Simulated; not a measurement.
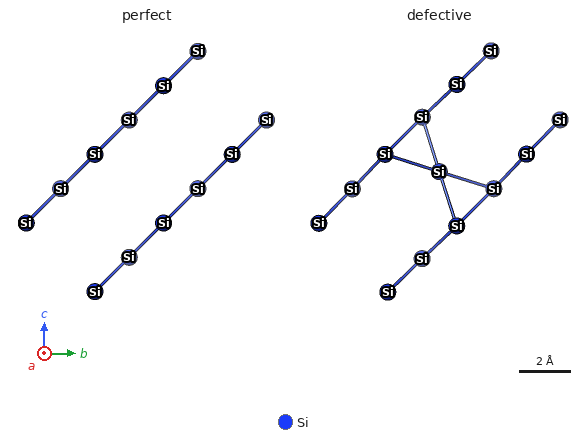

Left: perfect Si. Right: the same region with one point defect, after relaxing the atoms in a supercell of 64 sites. The picture is a ball-and-stick view of the atoms within 5.4 Å of one point, in a slice 3.4 Å thick across the line of sight, seen along the a axis.

Method: DFT, PBEsol, PAW, plane waves. Settings: plane-wave cutoff 420 eV; k-point mesh 1 × 1 × 1; mesh shifted by (0.25, 0.25, 0.25); collinear spin. Fermi-Dirac smearing of 0.01 eV. The axes drawn are those of the host's conventional cell.

Q: Which defect is it?

A: An extra silicon atom is put between the host's atoms (an interstitial).

The charge state of the cell is 0.

Q: What does the relaxation do around it?

A: The Si atom starts with 6 Si at 2.25 to 2.26 Å around its place and ends with 6 Si at 2.35 to 2.36 Å. Of the host's atoms, a silicon atom moves furthest from its site, by 0.12 Å. The cell ends without a net magnetic moment.

Cost: the PBEsol relaxation behind this (65 atoms in its input) took 9.4 s of wall time on one NVIDIA GB300 GPU, with 8 threads of Arm Neoverse V2. The machine was shared, so the time is rough. The program was a development build.
